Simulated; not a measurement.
# Molecular dynamics of CH$_{6}$FGa (part 1 of 5)

CH$_{6}$FGa, computed with RHF/def2-SVP.

It belongs to a series of runs on one base structure; here: dynamics from the highest image of the converged band. Figures and captions count atoms from 1; the log counts them from 0 in places.

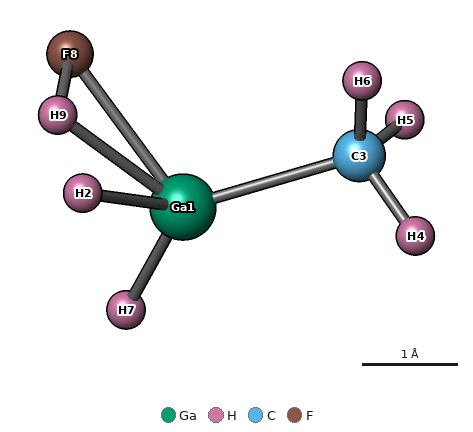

*The structure as given in the input (ball-and-stick view, seen at a tilt; atoms are numbered from 1 in the order of the input). Sticks mark near contacts.*

## Input
```yaml
crystal:
  periodic: [false, false, false]
  atoms:
    - { symbol: Ga, position_ang: [-0.008355, 0.213369, -0.09817] }
    - { symbol: H, position_ang: [0.120768, 0.033062, 1.697869] }
    - { symbol: C, position_ang: [1.734549, -0.01802, -0.985799] }
    - { symbol: H, position_ang: [1.915269, -1.067846, -1.227946] }
    - { symbol: H, position_ang: [1.764644, 0.547468, -1.920239] }
    - { symbol: H, position_ang: [2.546437, 0.33323, -0.347431] }
    - { symbol: H, position_ang: [-1.460942, -0.145475, -0.539377] }
    - { symbol: F, position_ang: [-0.059978, 1.965768, 0.868659] }
    - { symbol: H, position_ang: [0.047008, 1.049945, 1.573935] }
basis:
  gaussian: { orbitals: def2-SVP }
hamiltonian:
  xc: hf
md:
  timestep: 0.5
  n_steps: 200
  ensemble: nve
  temperature: 300.0
  initial_velocities: maxwell_boltzmann
  seed: 8350
```

Run on 1 thread of Arm Neoverse V2, 24 GiB of memory available, shared host.

Launched with:
```bash
dft run input.yaml --threads 1 --pin off --max-ram 2048MiB --backend cpu --events-out ev --progress --plain --runs-dir out
```

## The program's output
```
Engine: dft, aarch64-unknown-linux-gnu
Functional definition: HF
  exchange = exact_x
  correlation = 0
974 factors; integrals over basis functions are off by at most 4.1e-4 eV
mean field evaluation 1: about -56152.0551 eV, gradient 3.3e1 eV
mean field evaluation 2: about -56152.0859 eV, gradient 3.3e1 eV
mean field evaluation 4: about -56154.5360 eV, gradient 2.8e0 eV
mean field evaluation 8: about -56154.5667 eV, gradient 1.3e-4 eV
mean field -56154.56668065 eV, -2063.6422625814 hartree, gradient 2.0e-5 eV, S^2 0.000000; 0 other end points of the search recorded, 0 dependent functions left out
the calculation of the forces begins
reference -56154.56668065 eV, -2063.6422625814 hartree; 26, 26 occupied and 64, 64 virtual orbitals, 974 factors
md step     0: t =     0.00 fs  T =   300.0 K  F+E_penalty+E_count = -56154.56668065 eV  E_kin = 0.271446 eV  conserved = -56154.29523465 eV  (33 SCF iters)
these checks for a lower state are left out or cut short: starts, cluster_reference, orbital_swaps, neighbouring_geometries, increment
974 factors; integrals over basis functions are off by at most 4.3e-4 eV
mean field evaluation 16: about -56154.5602 eV, gradient 2.2e-3 eV
mean field -56154.56015556 eV, -2063.6420227887 hartree, gradient 2.5e-5 eV, S^2 0.000000; 0 other end points of the search recorded, 0 dependent functions left out
the calculation of the forces begins
reference -56154.56015556 eV, -2063.6420227887 hartree; 26, 26 occupied and 64, 64 virtual orbitals, 974 factors
md step     1: t =     0.50 fs  T =   293.0 K  F+E_penalty+E_count = -56154.56015556 eV  E_kin = 0.265095 eV  conserved = -56154.29506062 eV  (34 SCF iters)
[... from here on the SCF iterations and repeated set-up lines of each step are left out, up to the last step ...]
md step     2: t =     1.00 fs  T =   273.2 K  F+E_penalty+E_count = -56154.54186896 eV  E_kin = 0.247174 eV  conserved = -56154.29469482 eV  (33 SCF iters)
md step     3: t =     1.50 fs  T =   246.7 K  F+E_penalty+E_count = -56154.51751880 eV  E_kin = 0.223249 eV  conserved = -56154.29426934 eV  (34 SCF iters)
md step     4: t =     2.00 fs  T =   221.0 K  F+E_penalty+E_count = -56154.49390730 eV  E_kin = 0.200009 eV  conserved = -56154.29389811 eV  (34 SCF iters)
md step     5: t =     2.50 fs  T =   202.8 K  F+E_penalty+E_count = -56154.47712170 eV  E_kin = 0.183457 eV  conserved = -56154.29366457 eV  (32 SCF iters)
md step     6: t =     3.00 fs  T =   196.3 K  F+E_penalty+E_count = -56154.47119290 eV  E_kin = 0.177575 eV  conserved = -56154.29361829 eV  (32 SCF iters)
md step     7: t =     3.50 fs  T =   202.8 K  F+E_penalty+E_count = -56154.47729451 eV  E_kin = 0.183519 eV  conserved = -56154.29377504 eV  (33 SCF iters)
md step     8: t =     4.00 fs  T =   220.4 K  F+E_penalty+E_count = -56154.49351606 eV  E_kin = 0.199409 eV  conserved = -56154.29410678 eV  (32 SCF iters)
md step     9: t =     4.50 fs  T =   244.0 K  F+E_penalty+E_count = -56154.51533810 eV  E_kin = 0.220808 eV  conserved = -56154.29453005 eV  (32 SCF iters)
md step    10: t =     5.00 fs  T =   267.5 K  F+E_penalty+E_count = -56154.53696423 eV  E_kin = 0.242060 eV  conserved = -56154.29490418 eV  (32 SCF iters)
md step    11: t =     5.50 fs  T =   285.6 K  F+E_penalty+E_count = -56154.55347777 eV  E_kin = 0.258414 eV  conserved = -56154.29506415 eV  (32 SCF iters)
md step    12: t =     6.00 fs  T =   296.6 K  F+E_penalty+E_count = -56154.56325725 eV  E_kin = 0.268351 eV  conserved = -56154.29490576 eV  (32 SCF iters)
md step    13: t =     6.50 fs  T =   303.8 K  F+E_penalty+E_count = -56154.56939605 eV  E_kin = 0.274916 eV  conserved = -56154.29448027 eV  (32 SCF iters)
md step    14: t =     7.00 fs  T =   314.7 K  F+E_penalty+E_count = -56154.57878694 eV  E_kin = 0.284773 eV  conserved = -56154.29401404 eV  (32 SCF iters)
md step    15: t =     7.50 fs  T =   337.0 K  F+E_penalty+E_count = -56154.59868104 eV  E_kin = 0.304887 eV  conserved = -56154.29379445 eV  (32 SCF iters)
md step    16: t =     8.00 fs  T =   374.0 K  F+E_penalty+E_count = -56154.63242269 eV  E_kin = 0.338434 eV  conserved = -56154.29398917 eV  (32 SCF iters)
md step    17: t =     8.50 fs  T =   422.7 K  F+E_penalty+E_count = -56154.67700632 eV  E_kin = 0.382476 eV  conserved = -56154.29452988 eV  (32 SCF iters)
md step    18: t =     9.00 fs  T =   474.1 K  F+E_penalty+E_count = -56154.72413210 eV  E_kin = 0.428982 eV  conserved = -56154.29515037 eV  (32 SCF iters)
md step    19: t =     9.50 fs  T =   518.0 K  F+E_penalty+E_count = -56154.76421912 eV  E_kin = 0.468672 eV  conserved = -56154.29554689 eV  (32 SCF iters)
md step    20: t =    10.00 fs  T =   547.6 K  F+E_penalty+E_count = -56154.79100669 eV  E_kin = 0.495457 eV  conserved = -56154.29555002 eV  (34 SCF iters)
md step    21: t =    10.50 fs  T =   562.5 K  F+E_penalty+E_count = -56154.80418956 eV  E_kin = 0.508995 eV  conserved = -56154.29519447 eV  (32 SCF iters)
md step    22: t =    11.00 fs  T =   568.4 K  F+E_penalty+E_count = -56154.80899006 eV  E_kin = 0.514321 eV  conserved = -56154.29466902 eV  (31 SCF iters)
md step    23: t =    11.50 fs  T =   573.7 K  F+E_penalty+E_count = -56154.81332924 eV  E_kin = 0.519113 eV  conserved = -56154.29421587 eV  (31 SCF iters)
md step    24: t =    12.00 fs  T =   585.8 K  F+E_penalty+E_count = -56154.82411579 eV  E_kin = 0.530082 eV  conserved = -56154.29403400 eV  (31 SCF iters)
md step    25: t =    12.50 fs  T =   607.8 K  F+E_penalty+E_count = -56154.84417177 eV  E_kin = 0.549966 eV  conserved = -56154.29420548 eV  (30 SCF iters)
md step    26: t =    13.00 fs  T =   637.0 K  F+E_penalty+E_count = -56154.87103978 eV  E_kin = 0.576415 eV  conserved = -56154.29462448 eV  (31 SCF iters)
md step    27: t =    13.50 fs  T =   667.2 K  F+E_penalty+E_count = -56154.89869193 eV  E_kin = 0.603711 eV  conserved = -56154.29498079 eV  (31 SCF iters)
md step    28: t =    14.00 fs  T =   693.3 K  F+E_penalty+E_count = -56154.92223765 eV  E_kin = 0.627335 eV  conserved = -56154.29490243 eV  (31 SCF iters)
md step    29: t =    14.50 fs  T =   717.1 K  F+E_penalty+E_count = -56154.94320487 eV  E_kin = 0.648870 eV  conserved = -56154.29433492 eV  (30 SCF iters)
md step    30: t =    15.00 fs  T =   747.1 K  F+E_penalty+E_count = -56154.96986664 eV  E_kin = 0.676030 eV  conserved = -56154.29383705 eV  (29 SCF iters)
md step    31: t =    15.50 fs  T =   790.0 K  F+E_penalty+E_count = -56155.00898619 eV  E_kin = 0.714830 eV  conserved = -56154.29415604 eV  (30 SCF iters)
md step    32: t =    16.00 fs  T =   840.2 K  F+E_penalty+E_count = -56155.05548399 eV  E_kin = 0.760197 eV  conserved = -56154.29528662 eV  (30 SCF iters)
md step    33: t =    16.50 fs  T =   880.3 K  F+E_penalty+E_count = -56155.09281865 eV  E_kin = 0.796478 eV  conserved = -56154.29634058 eV  (30 SCF iters)
md step    34: t =    17.00 fs  T =   894.3 K  F+E_penalty+E_count = -56155.10569032 eV  E_kin = 0.809203 eV  conserved = -56154.29648743 eV  (30 SCF iters)
md step    35: t =    17.50 fs  T =   880.3 K  F+E_penalty+E_count = -56155.09219942 eV  E_kin = 0.796538 eV  conserved = -56154.29566165 eV  (30 SCF iters)
md step    36: t =    18.00 fs  T =   851.8 K  F+E_penalty+E_count = -56155.06511964 eV  E_kin = 0.770698 eV  conserved = -56154.29442167 eV  (30 SCF iters)
md step    37: t =    18.50 fs  T =   829.2 K  F+E_penalty+E_count = -56155.04370321 eV  E_kin = 0.750252 eV  conserved = -56154.29345108 eV  (30 SCF iters)
md step    38: t =    19.00 fs  T =   828.9 K  F+E_penalty+E_count = -56155.04320314 eV  E_kin = 0.750018 eV  conserved = -56154.29318501 eV  (31 SCF iters)
md step    39: t =    19.50 fs  T =   855.8 K  F+E_penalty+E_count = -56155.06799279 eV  E_kin = 0.774320 eV  conserved = -56154.29367310 eV  (31 SCF iters)
md step    40: t =    20.00 fs  T =   901.7 K  F+E_penalty+E_count = -56155.11054501 eV  E_kin = 0.815881 eV  conserved = -56154.29466355 eV  (31 SCF iters)
md step    41: t =    20.50 fs  T =   949.9 K  F+E_penalty+E_count = -56155.15521174 eV  E_kin = 0.859445 eV  conserved = -56154.29576697 eV  (31 SCF iters)
md step    42: t =    21.00 fs  T =   981.3 K  F+E_penalty+E_count = -56155.18446101 eV  E_kin = 0.887916 eV  conserved = -56154.29654520 eV  (31 SCF iters)
md step    43: t =    21.50 fs  T =   983.0 K  F+E_penalty+E_count = -56155.18602275 eV  E_kin = 0.889461 eV  conserved = -56154.29656192 eV  (33 SCF iters)
md step    44: t =    22.00 fs  T =   955.0 K  F+E_penalty+E_count = -56155.15967033 eV  E_kin = 0.864060 eV  conserved = -56154.29561001 eV  (31 SCF iters)
md step    45: t =    22.50 fs  T =   912.6 K  F+E_penalty+E_count = -56155.11988976 eV  E_kin = 0.825767 eV  conserved = -56154.29412308 eV  (31 SCF iters)
md step    46: t =    23.00 fs  T =   879.4 K  F+E_penalty+E_count = -56155.08885439 eV  E_kin = 0.795700 eV  conserved = -56154.29315415 eV  (31 SCF iters)
md step    47: t =    23.50 fs  T =   870.4 K  F+E_penalty+E_count = -56155.08099549 eV  E_kin = 0.787572 eV  conserved = -56154.29342393 eV  (31 SCF iters)
md step    48: t =    24.00 fs  T =   882.2 K  F+E_penalty+E_count = -56155.09273565 eV  E_kin = 0.798229 eV  conserved = -56154.29450670 eV  (31 SCF iters)
md step    49: t =    24.50 fs  T =   898.4 K  F+E_penalty+E_count = -56155.10832852 eV  E_kin = 0.812914 eV  conserved = -56154.29541494 eV  (30 SCF iters)
md step    50: t =    25.00 fs  T =   904.5 K  F+E_penalty+E_count = -56155.11402126 eV  E_kin = 0.818368 eV  conserved = -56154.29565376 eV  (30 SCF iters)
md step    51: t =    25.50 fs  T =   895.7 K  F+E_penalty+E_count = -56155.10584612 eV  E_kin = 0.810455 eV  conserved = -56154.29539157 eV  (31 SCF iters)
md step    52: t =    26.00 fs  T =   876.2 K  F+E_penalty+E_count = -56155.08776553 eV  E_kin = 0.792773 eV  conserved = -56154.29499206 eV  (35 SCF iters)
md step    53: t =    26.50 fs  T =   852.8 K  F+E_penalty+E_count = -56155.06630131 eV  E_kin = 0.771616 eV  conserved = -56154.29468534 eV  (34 SCF iters)
md step    54: t =    27.00 fs  T =   831.4 K  F+E_penalty+E_count = -56155.04679913 eV  E_kin = 0.752276 eV  conserved = -56154.29452283 eV  (33 SCF iters)
md step    55: t =    27.50 fs  T =   815.4 K  F+E_penalty+E_count = -56155.03225108 eV  E_kin = 0.737755 eV  conserved = -56154.29449595 eV  (35 SCF iters)
md step    56: t =    28.00 fs  T =   805.2 K  F+E_penalty+E_count = -56155.02321012 eV  E_kin = 0.728591 eV  conserved = -56154.29461915 eV  (35 SCF iters)
md step    57: t =    28.50 fs  T =   798.8 K  F+E_penalty+E_count = -56155.01768035 eV  E_kin = 0.722805 eV  conserved = -56154.29487579 eV  (35 SCF iters)
md step    58: t =    29.00 fs  T =   792.1 K  F+E_penalty+E_count = -56155.01176359 eV  E_kin = 0.716697 eV  conserved = -56154.29506620 eV  (35 SCF iters)
md step    59: t =    29.50 fs  T =   782.6 K  F+E_penalty+E_count = -56155.00293732 eV  E_kin = 0.708095 eV  conserved = -56154.29484186 eV  (36 SCF iters)
md step    60: t =    30.00 fs  T =   774.5 K  F+E_penalty+E_count = -56154.99491459 eV  E_kin = 0.700750 eV  conserved = -56154.29416503 eV  (35 SCF iters)
md step    61: t =    30.50 fs  T =   777.9 K  F+E_penalty+E_count = -56154.99752744 eV  E_kin = 0.703843 eV  conserved = -56154.29368442 eV  (35 SCF iters)
md step    62: t =    31.00 fs  T =   799.1 K  F+E_penalty+E_count = -56155.01714629 eV  E_kin = 0.723013 eV  conserved = -56154.29413280 eV  (35 SCF iters)
md step    63: t =    31.50 fs  T =   830.4 K  F+E_penalty+E_count = -56155.04661671 eV  E_kin = 0.751341 eV  conserved = -56154.29527533 eV  (36 SCF iters)
md step    64: t =    32.00 fs  T =   853.9 K  F+E_penalty+E_count = -56155.06874727 eV  E_kin = 0.772628 eV  conserved = -56154.29611923 eV  (35 SCF iters)
md step    65: t =    32.50 fs  T =   856.0 K  F+E_penalty+E_count = -56155.07054481 eV  E_kin = 0.774495 eV  conserved = -56154.29604977 eV  (35 SCF iters)
md step    66: t =    33.00 fs  T =   837.0 K  F+E_penalty+E_count = -56155.05258656 eV  E_kin = 0.757338 eV  conserved = -56154.29524884 eV  (33 SCF iters)
md step    67: t =    33.50 fs  T =   809.7 K  F+E_penalty+E_count = -56155.02689872 eV  E_kin = 0.732640 eV  conserved = -56154.29425890 eV  (33 SCF iters)
md step    68: t =    34.00 fs  T =   790.6 K  F+E_penalty+E_count = -56155.00887825 eV  E_kin = 0.715337 eV  conserved = -56154.29354154 eV  (33 SCF iters)
md step    69: t =    34.50 fs  T =   791.9 K  F+E_penalty+E_count = -56155.00989830 eV  E_kin = 0.716549 eV  conserved = -56154.29334906 eV  (32 SCF iters)
md step    70: t =    35.00 fs  T =   817.1 K  F+E_penalty+E_count = -56155.03304485 eV  E_kin = 0.739293 eV  conserved = -56154.29375145 eV  (32 SCF iters)
md step    71: t =    35.50 fs  T =   859.0 K  F+E_penalty+E_count = -56155.07191112 eV  E_kin = 0.777258 eV  conserved = -56154.29465332 eV  (33 SCF iters)
md step    72: t =    36.00 fs  T =   902.5 K  F+E_penalty+E_count = -56155.11231007 eV  E_kin = 0.816564 eV  conserved = -56154.29574610 eV  (33 SCF iters)
md step    73: t =    36.50 fs  T =   929.4 K  F+E_penalty+E_count = -56155.13746528 eV  E_kin = 0.840983 eV  conserved = -56154.29648211 eV  (33 SCF iters)
md step    74: t =    37.00 fs  T =   928.8 K  F+E_penalty+E_count = -56155.13664319 eV  E_kin = 0.840366 eV  conserved = -56154.29627683 eV  (31 SCF iters)
md step    75: t =    37.50 fs  T =   904.7 K  F+E_penalty+E_count = -56155.11365870 eV  E_kin = 0.818599 eV  conserved = -56154.29505941 eV  (32 SCF iters)
md step    76: t =    38.00 fs  T =   876.9 K  F+E_penalty+E_count = -56155.08709809 eV  E_kin = 0.793395 eV  conserved = -56154.29370335 eV  (33 SCF iters)
md step    77: t =    38.50 fs  T =   866.2 K  F+E_penalty+E_count = -56155.07710142 eV  E_kin = 0.783727 eV  conserved = -56154.29337402 eV  (32 SCF iters)
md step    78: t =    39.00 fs  T =   878.0 K  F+E_penalty+E_count = -56155.08865120 eV  E_kin = 0.794422 eV  conserved = -56154.29422887 eV  (31 SCF iters)
md step    79: t =    39.50 fs  T =   899.5 K  F+E_penalty+E_count = -56155.10919457 eV  E_kin = 0.813853 eV  conserved = -56154.29534155 eV  (31 SCF iters)
md step    80: t =    40.00 fs  T =   912.8 K  F+E_penalty+E_count = -56155.12176368 eV  E_kin = 0.825893 eV  conserved = -56154.29587059 eV  (31 SCF iters)
md step    81: t =    40.50 fs  T =   908.5 K  F+E_penalty+E_count = -56155.11768607 eV  E_kin = 0.821987 eV  conserved = -56154.29569901 eV  (31 SCF iters)
md step    82: t =    41.00 fs  T =   888.5 K  F+E_penalty+E_count = -56155.09907327 eV  E_kin = 0.803919 eV  conserved = -56154.29515380 eV  (33 SCF iters)
md step    83: t =    41.50 fs  T =   861.6 K  F+E_penalty+E_count = -56155.07418418 eV  E_kin = 0.779580 eV  conserved = -56154.29460427 eV  (32 SCF iters)
md step    84: t =    42.00 fs  T =   837.0 K  F+E_penalty+E_count = -56155.05159836 eV  E_kin = 0.757293 eV  conserved = -56154.29430523 eV  (33 SCF iters)
md step    85: t =    42.50 fs  T =   819.6 K  F+E_penalty+E_count = -56155.03600689 eV  E_kin = 0.741627 eV  conserved = -56154.29437961 eV  (33 SCF iters)
md step    86: t =    43.00 fs  T =   808.3 K  F+E_penalty+E_count = -56155.02618840 eV  E_kin = 0.731376 eV  conserved = -56154.29481270 eV  (34 SCF iters)
md step    87: t =    43.50 fs  T =   795.8 K  F+E_penalty+E_count = -56155.01542615 eV  E_kin = 0.720031 eV  conserved = -56154.29539556 eV  (33 SCF iters)
md step    88: t =    44.00 fs  T =   772.9 K  F+E_penalty+E_count = -56154.99505093 eV  E_kin = 0.699348 eV  conserved = -56154.29570280 eV  (33 SCF iters)
md step    89: t =    44.50 fs  T =   735.9 K  F+E_penalty+E_count = -56154.96112589 eV  E_kin = 0.665857 eV  conserved = -56154.29526884 eV  (31 SCF iters)
md step    90: t =    45.00 fs  T =   692.9 K  F+E_penalty+E_count = -56154.92106245 eV  E_kin = 0.626953 eV  conserved = -56154.29410930 eV  (33 SCF iters)
md step    91: t =    45.50 fs  T =   662.5 K  F+E_penalty+E_count = -56154.89256258 eV  E_kin = 0.599460 eV  conserved = -56154.29310260 eV  (33 SCF iters)
md step    92: t =    46.00 fs  T =   659.9 K  F+E_penalty+E_count = -56154.89036718 eV  E_kin = 0.597057 eV  conserved = -56154.29330981 eV  (33 SCF iters)
md step    93: t =    46.50 fs  T =   681.4 K  F+E_penalty+E_count = -56154.91121780 eV  E_kin = 0.616546 eV  conserved = -56154.29467223 eV  (32 SCF iters)
md step    94: t =    47.00 fs  T =   706.0 K  F+E_penalty+E_count = -56154.93479726 eV  E_kin = 0.638767 eV  conserved = -56154.29603031 eV  (32 SCF iters)
md step    95: t =    47.50 fs  T =   711.7 K  F+E_penalty+E_count = -56154.94036960 eV  E_kin = 0.643928 eV  conserved = -56154.29644197 eV  (32 SCF iters)
md step    96: t =    48.00 fs  T =   691.0 K  F+E_penalty+E_count = -56154.92109455 eV  E_kin = 0.625237 eV  conserved = -56154.29585746 eV  (32 SCF iters)
md step    97: t =    48.50 fs  T =   652.9 K  F+E_penalty+E_count = -56154.88553935 eV  E_kin = 0.590765 eV  conserved = -56154.29477453 eV  (33 SCF iters)
md step    98: t =    49.00 fs  T =   615.2 K  F+E_penalty+E_count = -56154.85039515 eV  E_kin = 0.556633 eV  conserved = -56154.29376252 eV  (33 SCF iters)
md step    99: t =    49.50 fs  T =   594.8 K  F+E_penalty+E_count = -56154.83147675 eV  E_kin = 0.538221 eV  conserved = -56154.29325560 eV  (33 SCF iters)
md step   100: t =    50.00 fs  T =   600.4 K  F+E_penalty+E_count = -56154.83669537 eV  E_kin = 0.543223 eV  conserved = -56154.29347285 eV  (33 SCF iters)
md step   101: t =    50.50 fs  T =   628.0 K  F+E_penalty+E_count = -56154.86257559 eV  E_kin = 0.568225 eV  conserved = -56154.29435048 eV  (33 SCF iters)
md step   102: t =    51.00 fs  T =   663.0 K  F+E_penalty+E_count = -56154.89539951 eV  E_kin = 0.599891 eV  conserved = -56154.29550867 eV  (32 SCF iters)
md step   103: t =    51.50 fs  T =   686.4 K  F+E_penalty+E_count = -56154.91737032 eV  E_kin = 0.621055 eV  conserved = -56154.29631483 eV  (33 SCF iters)
md step   104: t =    52.00 fs  T =   685.6 K  F+E_penalty+E_count = -56154.91649134 eV  E_kin = 0.620330 eV  conserved = -56154.29616113 eV  (33 SCF iters)
md step   105: t =    52.50 fs  T =   663.6 K  F+E_penalty+E_count = -56154.89547547 eV  E_kin = 0.600453 eV  conserved = -56154.29502256 eV  (33 SCF iters)
md step   106: t =    53.00 fs  T =   638.4 K  F+E_penalty+E_count = -56154.87141884 eV  E_kin = 0.577604 eV  conserved = -56154.29381458 eV  (33 SCF iters)
md step   107: t =    53.50 fs  T =   628.2 K  F+E_penalty+E_count = -56154.86208358 eV  E_kin = 0.568438 eV  conserved = -56154.29364573 eV  (34 SCF iters)
md step   108: t =    54.00 fs  T =   636.2 K  F+E_penalty+E_count = -56154.87011821 eV  E_kin = 0.575617 eV  conserved = -56154.29450091 eV  (32 SCF iters)
md step   109: t =    54.50 fs  T =   649.6 K  F+E_penalty+E_count = -56154.88313594 eV  E_kin = 0.587804 eV  conserved = -56154.29533153 eV  (33 SCF iters)
md step   110: t =    55.00 fs  T =   655.6 K  F+E_penalty+E_count = -56154.88854763 eV  E_kin = 0.593174 eV  conserved = -56154.29537380 eV  (32 SCF iters)
md step   111: t =    55.50 fs  T =   652.5 K  F+E_penalty+E_count = -56154.88511405 eV  E_kin = 0.590373 eV  conserved = -56154.29474094 eV  (33 SCF iters)
md step   112: t =    56.00 fs  T =   649.9 K  F+E_penalty+E_count = -56154.88201007 eV  E_kin = 0.588033 eV  conserved = -56154.29397661 eV  (33 SCF iters)
```

Cost: the run behind this (9 atoms in its input) took 4.7 min of wall time on one thread of Arm Neoverse V2. The machine was shared with other jobs. The program was a development build.
